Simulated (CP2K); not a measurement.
# Core excitations of 3-methylfuran, part 2 of 2

Wanted: line positions and strengths at the C K edge of 3-methylfuran.

CP2K 2026.2; core excitations of 3-methylfuran by linear-response TDDFT with core-valence separation.

So far. Step 2 (Relaxing the start structure): The optimisation converged. Bond lengths (Å): C1–C2 1.498, C2–C3 1.440, C2–C6 1.368, C3–C4 1.364, C4–O5 1.374, O5–C6 1.379, C–H 1.083 to 1.100.

### Step 4. GW2X correction, C K edge

Level of this step: core excitations by linear-response TDDFT with core-valence separation, all-electron GAPW, PBEh(45%), GW2X correction of the core level (CP2K).

Changed: GW2X switched on. The orbitals of the earlier run with this functional and basis are copied in, so most of the SCF is skipped.

The input, run.inp:

```
&GLOBAL
  PROJECT mol
  RUN_TYPE ENERGY
  PRINT_LEVEL LOW
  PREFERRED_DIAG_LIBRARY SCALAPACK
&END GLOBAL
&FORCE_EVAL
  &DFT
    BASIS_SET_FILE_NAME EMSL_BASIS_SETS
    POTENTIAL_FILE_NAME POTENTIAL
    AUTO_BASIS RI_XAS MEDIUM
    CHARGE 0
    &MGRID
      CUTOFF 300
      REL_CUTOFF 50
      NGRIDS 5
    &END MGRID
    &QS
      METHOD GAPW
    &END QS
    &POISSON
      PERIODIC NONE
      PSOLVER WAVELET
    &END POISSON
    &SCF
      SCF_GUESS RESTART
      EPS_SCF 1.0E-07
      MAX_SCF 60
    &END SCF
    &XC
      &XC_FUNCTIONAL
        &HYB_GGA_XC_PBEH
          _BETA 0.45
        &END HYB_GGA_XC_PBEH
      &END XC_FUNCTIONAL
      &HF
        FRACTION 0.45
        &MEMORY
          MAX_MEMORY 4800
        &END MEMORY
      &END HF
    &END XC
    &XAS_TDP
      &DONOR_STATES
        DEFINE_EXCITED BY_INDEX
        ATOM_LIST 1 2 3 4 6
        STATE_TYPES 1s 1s 1s 1s 1s
        N_SEARCH 6
        LOCALIZE
      &END DONOR_STATES
      TAMM_DANCOFF T
      N_EXCITED 30
      GRID C 150 200
      &KERNEL
        RI_REGION 3
        &XC_FUNCTIONAL
          &HYB_GGA_XC_PBEH
            _BETA 0.45
          &END HYB_GGA_XC_PBEH
        &END XC_FUNCTIONAL
        &EXACT_EXCHANGE
          FRACTION 0.45
        &END EXACT_EXCHANGE
      &END KERNEL
      &GW2X
      &END GW2X
    &END XAS_TDP
    &LOCALIZE
    &END LOCALIZE
  &END DFT
  &SUBSYS
    &CELL
      ABC 14 14 14
      PERIODIC NONE
    &END CELL
    &TOPOLOGY
      &CENTER_COORDINATES
      &END CENTER_COORDINATES
    &END TOPOLOGY
    &COORD
      C    -1.763294   -0.066296    0.018891
      C    -0.272334    0.074223    0.016330
      C     0.701875   -0.972958   -0.152279
      C     1.931133   -0.384776   -0.086883
      O     1.805292    0.968819    0.111010
      C     0.451904    1.224375    0.171509
      H    -2.253647    0.904032    0.167634
      H    -2.127778   -0.484009   -0.930997
      H    -2.101199   -0.740327    0.819754
      H     0.504052   -2.029402   -0.302513
      H     2.946634   -0.754937   -0.158240
      H     0.177361    2.261256    0.325784
    &END COORD
    &KIND C
      BASIS_SET aug-cc-pVDZ
      POTENTIAL ALL
    &END KIND
    &KIND O
      BASIS_SET aug-cc-pVDZ
      POTENTIAL ALL
    &END KIND
    &KIND H
      BASIS_SET aug-cc-pVDZ
      POTENTIAL ALL
    &END KIND
  &END SUBSYS
&END FORCE_EVAL
```

The run is started by

```bash
OMP_NUM_THREADS=2 cp2k.psmp -i run.inp -o run.out
```

Numbers of over 12 decimals in the logs are rounded to 6 here.

The log of the run:

```text
 [... SCF ...]
 Total energy:                                              -269.081703
 [...]
  # Start of calculations for donor state of type 1s for atom   3 of kind C
    The following localized MO(s) have been associated with the donor state(s)
    based on the overlap with the components of a minimal STO basis:
                                             Spin   MO index     overlap(sum)
                                                1          6          0.97660
    The next best overlap for spin 1 is 0.00000 for MO with index    1
    Mulliken population analysis retricted to the associated MO(s) yields:
                                                  Spin  MO index     charge
                                                     1         6      0.975
    - GW2X correction for donor MO with spin  1 and MO index    6:
                             iteration                convergence (eV)
                                     1                       11.254476
                                     2                        1.832462
                                     3                        0.020334
                                     4                        0.000002
      Final GW2X shift for this donor MO (eV):   5.996710
    Calculations done:
    First singlet XAS excitation energy (eV):                287.953632
    Ionization potentials for XPS (GW2X):                    291.866412
  # Start of calculations for donor state of type 1s for atom   4 of kind C
    The following localized MO(s) have been associated with the donor state(s)
    based on the overlap with the components of a minimal STO basis:
                                             Spin   MO index     overlap(sum)
                                                1          2          0.98597
    The next best overlap for spin 1 is 0.00000 for MO with index    1
    Mulliken population analysis retricted to the associated MO(s) yields:
                                                  Spin  MO index     charge
                                                     1         2      0.985
    - GW2X correction for donor MO with spin  1 and MO index    2:
                             iteration                convergence (eV)
[...]
Final GW2X shift for this donor MO (eV):   5.845511
    Calculations done:
    First singlet XAS excitation energy (eV):                288.560577
    Ionization potentials for XPS (GW2X):                    293.153096
  # Computing the RI 3-center Exchange integrals for batch    2(/   3) of 1 atoms of kind: C
  # Start of calculations for donor state of type 1s for atom   6 of kind C
    The following localized MO(s) have been associated with the donor state(s)
    based on the overlap with the components of a minimal STO basis:
                                             Spin   MO index     overlap(sum)
[...]
The next best overlap for spin 1 is 0.00000 for MO with index    1
    Mulliken population analysis retricted to the associated MO(s) yields:
                                                  Spin  MO index     charge
[...]
- GW2X correction for donor MO with spin  1 and MO index    3:
                             iteration                convergence (eV)
[...]
Final GW2X shift for this donor MO (eV):   5.800709
    Calculations done:
    First singlet XAS excitation energy (eV):                288.607659
    Ionization potentials for XPS (GW2X):                    292.932680
  # Computing the RI 3-center Exchange integrals for batch    3(/   3) of 2 atoms of kind: C
  # Start of calculations for donor state of type 1s for atom   1 of kind C
    The following localized MO(s) have been associated with the donor state(s)
    based on the overlap with the components of a minimal STO basis:
                                             Spin   MO index     overlap(sum)
[...]
The next best overlap for spin 1 is 0.00000 for MO with index    1
    Mulliken population analysis retricted to the associated MO(s) yields:
                                                  Spin  MO index     charge
[...]
- GW2X correction for donor MO with spin  1 and MO index    5:
                             iteration                convergence (eV)
[...]
Final GW2X shift for this donor MO (eV):   6.383019
    Calculations done:
    First singlet XAS excitation energy (eV):                290.273464
    Ionization potentials for XPS (GW2X):                    292.318343
  # Start of calculations for donor state of type 1s for atom   2 of kind C
    The following localized MO(s) have been associated with the donor state(s)
    based on the overlap with the components of a minimal STO basis:
                                             Spin   MO index     overlap(sum)
                                                1          4          0.98371
    The next best overlap for spin 1 is 0.00000 for MO with index    1
    Mulliken population analysis retricted to the associated MO(s) yields:
                                                  Spin  MO index     charge
                                                     1         4      0.983
    - GW2X correction for donor MO with spin  1 and MO index    4:
                             iteration                convergence (eV)
[...]
3                        0.022348
                                     4                        0.000003
      Final GW2X shift for this donor MO (eV):   5.637325
    Calculations done:
    First singlet XAS excitation energy (eV):                287.907115
    Ionization potentials for XPS (GW2X):                    291.779223
  !===========================================================================!
  !     End of TDDFPT driven X-rays absorption spectroscopy calculations      !
  !===========================================================================!
 ENERGY| Total FORCE_EVAL ( QS ) energy [hartree]           -267.680533
```

Wall time 50 s (2 threads of Arm Neoverse V1, shared host); peak memory 2.4 GiB; 89 s of CPU time.

The closing ENERGY line (-267.681 Ha) differs from the SCF total energy (-269.082 Ha); it is printed after the GW2X step and isn't used here.

Against PBEh(45%) in aug-cc-pVDZ, the leading lines move by +6.39 eV (C1, to 291.01), +5.64 eV (C2, to 287.91), +5.99 eV (C3, to 287.95), +5.85 eV (C4, to 288.56) and +5.80 eV (C6, to 288.61).

```
atom  GW2X shift (eV)  core ionisation energy (eV)  leading line (eV)  term value (eV)
  C1             6.38                       292.32             291.01             1.31
  C2             5.64                       291.78             287.91             3.87
  C3             6.00                       291.87             287.95             3.92
  C4             5.85                       293.15             288.56             4.59
  C6             5.80                       292.93             288.61             4.32
```

### Step 5. Another functional, C K edge

Changed: functional from PBEh(45%) to PBEh(60%).

The input, run.inp:

```
&GLOBAL
  PROJECT mol
  RUN_TYPE ENERGY
  PRINT_LEVEL LOW
  PREFERRED_DIAG_LIBRARY SCALAPACK
&END GLOBAL
&FORCE_EVAL
  &DFT
    BASIS_SET_FILE_NAME EMSL_BASIS_SETS
    POTENTIAL_FILE_NAME POTENTIAL
    AUTO_BASIS RI_XAS MEDIUM
    CHARGE 0
    &MGRID
      CUTOFF 300
      REL_CUTOFF 50
      NGRIDS 5
    &END MGRID
    &QS
      METHOD GAPW
    &END QS
    &POISSON
      PERIODIC NONE
      PSOLVER WAVELET
    &END POISSON
    &SCF
      SCF_GUESS ATOMIC
      EPS_SCF 1.0E-07
      MAX_SCF 60
    &END SCF
    &XC
      &XC_FUNCTIONAL
        &HYB_GGA_XC_PBEH
          _BETA 0.60
        &END HYB_GGA_XC_PBEH
      &END XC_FUNCTIONAL
      &HF
        FRACTION 0.6
        &MEMORY
          MAX_MEMORY 4800
        &END MEMORY
      &END HF
    &END XC
    &XAS_TDP
      &DONOR_STATES
        DEFINE_EXCITED BY_INDEX
        ATOM_LIST 1 2 3 4 6
        STATE_TYPES 1s 1s 1s 1s 1s
        N_SEARCH 6
        LOCALIZE
      &END DONOR_STATES
      TAMM_DANCOFF T
      N_EXCITED 30
      GRID C 150 200
      &KERNEL
        RI_REGION 3
        &XC_FUNCTIONAL
          &HYB_GGA_XC_PBEH
            _BETA 0.60
          &END HYB_GGA_XC_PBEH
        &END XC_FUNCTIONAL
        &EXACT_EXCHANGE
          FRACTION 0.6
        &END EXACT_EXCHANGE
      &END KERNEL
    &END XAS_TDP
    &LOCALIZE
    &END LOCALIZE
  &END DFT
  &SUBSYS
    &CELL
      ABC 14 14 14
      PERIODIC NONE
    &END CELL
    &TOPOLOGY
      &CENTER_COORDINATES
      &END CENTER_COORDINATES
    &END TOPOLOGY
    &COORD
      C    -1.763294   -0.066296    0.018891
      C    -0.272334    0.074223    0.016330
      C     0.701875   -0.972958   -0.152279
      C     1.931133   -0.384776   -0.086883
      O     1.805292    0.968819    0.111010
      C     0.451904    1.224375    0.171509
      H    -2.253647    0.904032    0.167634
      H    -2.127778   -0.484009   -0.930997
      H    -2.101199   -0.740327    0.819754
      H     0.504052   -2.029402   -0.302513
      H     2.946634   -0.754937   -0.158240
      H     0.177361    2.261256    0.325784
    &END COORD
    &KIND C
      BASIS_SET aug-cc-pVDZ
      POTENTIAL ALL
    &END KIND
    &KIND O
      BASIS_SET aug-cc-pVDZ
      POTENTIAL ALL
    &END KIND
    &KIND H
      BASIS_SET aug-cc-pVDZ
      POTENTIAL ALL
    &END KIND
  &END SUBSYS
&END FORCE_EVAL
```

The log of the run:

```text
 [... SCF ...]
 Total energy:                                              -269.100005
 [...]
  # Start of calculations for donor state of type 1s for atom   3 of kind C
    The following localized MO(s) have been associated with the donor state(s)
    based on the overlap with the components of a minimal STO basis:
                                             Spin   MO index     overlap(sum)
                                                1          6          0.98029
[...]
Mulliken population analysis retricted to the associated MO(s) yields:
                                                  Spin  MO index     charge
                                                     1         4      0.986
    Calculations done:
    First singlet XAS excitation energy (eV):                286.258130
  !===========================================================================!
  !     End of TDDFPT driven X-rays absorption spectroscopy calculations      !
  !===========================================================================!
 ENERGY| Total FORCE_EVAL ( QS ) energy [hartree]           -269.100005
```

Elapsed: 1.9 min, on 2 threads; peak memory 2.2 GiB.

Against PBEh(45%) in aug-cc-pVDZ, the leading lines move by +3.99 eV (C2, to 286.26), +4.07 eV (C3, to 286.03), +3.95 eV (C4, to 286.66) and +4.01 eV (C6, to 286.82); the strength of C2's goes from 0.0500 to 0.0604. For C1 the rule picks another line of the list in the two runs, so no shift is given. The next line of C2 over the strength cut lies 3.18 eV higher, against 2.15.

### Step 6. Another basis, C K edge

Changed: basis from aug-cc-pVDZ to 6-311G**.

The input, run.inp:

```
&GLOBAL
  PROJECT mol
  RUN_TYPE ENERGY
  PRINT_LEVEL LOW
  PREFERRED_DIAG_LIBRARY SCALAPACK
&END GLOBAL
&FORCE_EVAL
  &DFT
    BASIS_SET_FILE_NAME EMSL_BASIS_SETS
    POTENTIAL_FILE_NAME POTENTIAL
    AUTO_BASIS RI_XAS MEDIUM
    CHARGE 0
    &MGRID
      CUTOFF 300
      REL_CUTOFF 50
      NGRIDS 5
    &END MGRID
    &QS
      METHOD GAPW
    &END QS
    &POISSON
      PERIODIC NONE
      PSOLVER WAVELET
    &END POISSON
    &SCF
      SCF_GUESS ATOMIC
      EPS_SCF 1.0E-07
      MAX_SCF 60
    &END SCF
    &XC
      &XC_FUNCTIONAL
        &HYB_GGA_XC_PBEH
          _BETA 0.45
        &END HYB_GGA_XC_PBEH
      &END XC_FUNCTIONAL
      &HF
        FRACTION 0.45
        &MEMORY
          MAX_MEMORY 4800
        &END MEMORY
      &END HF
    &END XC
    &XAS_TDP
      &DONOR_STATES
        DEFINE_EXCITED BY_INDEX
        ATOM_LIST 1 2 3 4 6
        STATE_TYPES 1s 1s 1s 1s 1s
        N_SEARCH 6
        LOCALIZE
      &END DONOR_STATES
      TAMM_DANCOFF T
      N_EXCITED 30
      GRID C 150 200
      &KERNEL
        RI_REGION 3
        &XC_FUNCTIONAL
          &HYB_GGA_XC_PBEH
            _BETA 0.45
          &END HYB_GGA_XC_PBEH
        &END XC_FUNCTIONAL
        &EXACT_EXCHANGE
          FRACTION 0.45
        &END EXACT_EXCHANGE
      &END KERNEL
    &END XAS_TDP
    &LOCALIZE
    &END LOCALIZE
  &END DFT
  &SUBSYS
    &CELL
      ABC 14 14 14
      PERIODIC NONE
    &END CELL
    &TOPOLOGY
      &CENTER_COORDINATES
      &END CENTER_COORDINATES
    &END TOPOLOGY
    &COORD
      C    -1.763294   -0.066296    0.018891
      C    -0.272334    0.074223    0.016330
      C     0.701875   -0.972958   -0.152279
      C     1.931133   -0.384776   -0.086883
      O     1.805292    0.968819    0.111010
      C     0.451904    1.224375    0.171509
      H    -2.253647    0.904032    0.167634
      H    -2.127778   -0.484009   -0.930997
      H    -2.101199   -0.740327    0.819754
      H     0.504052   -2.029402   -0.302513
      H     2.946634   -0.754937   -0.158240
      H     0.177361    2.261256    0.325784
    &END COORD
    &KIND C
      BASIS_SET 6-311G**
      POTENTIAL ALL
    &END KIND
    &KIND O
      BASIS_SET 6-311G**
      POTENTIAL ALL
    &END KIND
    &KIND H
      BASIS_SET 6-311G**
      POTENTIAL ALL
    &END KIND
  &END SUBSYS
&END FORCE_EVAL
```

The log of the run:

```text
 [... SCF ...]
 Total energy:                                              -269.109317
 [...]
  # Start of calculations for donor state of type 1s for atom   3 of kind C
    The following localized MO(s) have been associated with the donor state(s)
    based on the overlap with the components of a minimal STO basis:
                                             Spin   MO index     overlap(sum)
                                                1          6          0.99891
[...]
Mulliken population analysis retricted to the associated MO(s) yields:
                                                  Spin  MO index     charge
                                                     1         4      1.000
    Calculations done:
    First singlet XAS excitation energy (eV):                282.085598
  !===========================================================================!
  !     End of TDDFPT driven X-rays absorption spectroscopy calculations      !
  !===========================================================================!
 ENERGY| Total FORCE_EVAL ( QS ) energy [hartree]           -269.109317
```

It took 63 s on 2 threads; peak memory 1.7 GiB.

Against PBEh(45%) in aug-cc-pVDZ, the leading lines move by +0.19 eV (C1, to 284.81), -0.18 eV (C2, to 282.09), -0.21 eV (C3, to 281.75), -0.25 eV (C4, to 282.46) and -0.26 eV (C6, to 282.55). The next line of C1 over the strength cut lies 0.12 eV higher, against 0.05.

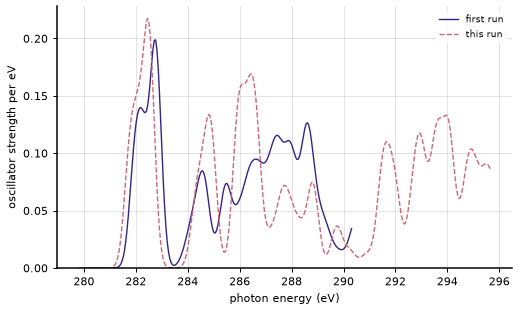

This run beside the first.

### Step 7. The C K edge level by level

```
           level  exact exchange (%)  C1 (eV)  C2 (eV)  C3 (eV)  C4 (eV)  C6 (eV)
       PBEh(45%)                  45  284.62*   282.27   281.96   282.71   282.81
       PBEh(60%)                  60  289.03*   286.26   286.03   286.66   286.82
PBEh(45%) + GW2X                  45  291.01*   287.91   287.95   288.56   288.61
```

Leading lines; a star marks one with a weaker line over the strength cut below it.

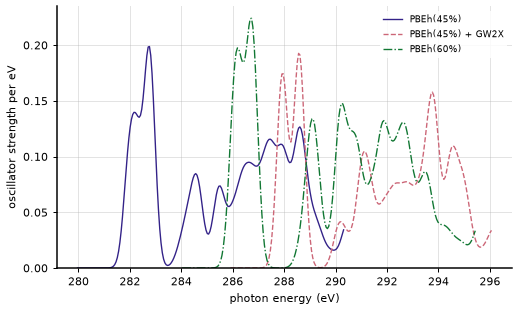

The spectrum at each level.

### Step 8. Results

```json
{
  "C 1s ionisation energy, PBEh(45%) + GW2X": "C1 292.32, C2 291.78, C3 291.87, C4 293.15 and C6 292.93 eV",
  "C K edge, leading lines, PBEh(45%) + GW2X": "C1 291.01 eV, C2 287.91 eV, C3 287.95 eV, C4 288.56 eV and C6 288.61 eV"
}
```

At PBEh(45%) + GW2X the leading lines run from C2 (bonded to 3 C) to C1 (bonded to C and 3 H) over 3.10 eV. Lines are vertical, at one geometry, with no vibrational structure. GW2X ionisation energies and lines can be off by 1 to 2 eV either way, and a good line position may hide errors that cancel. These values hold no scalar relativity, about 0.1 eV for C 1s. Rydberg lines, and the discretised continuum above threshold, depend on the basis and the box.

[Banner, clock and machine lines of the logs are left out without a mark of their own.]

[Logs are printed without paths, hosts, clocks, repeated set-up lines and the standing remarks that a program may print on its own settings, such as how far it seeks lower states.]

[Hosts, paths, dates, database ids (printed as entryN), source tags and the programs' standing remarks are cut or masked in the printed files.]
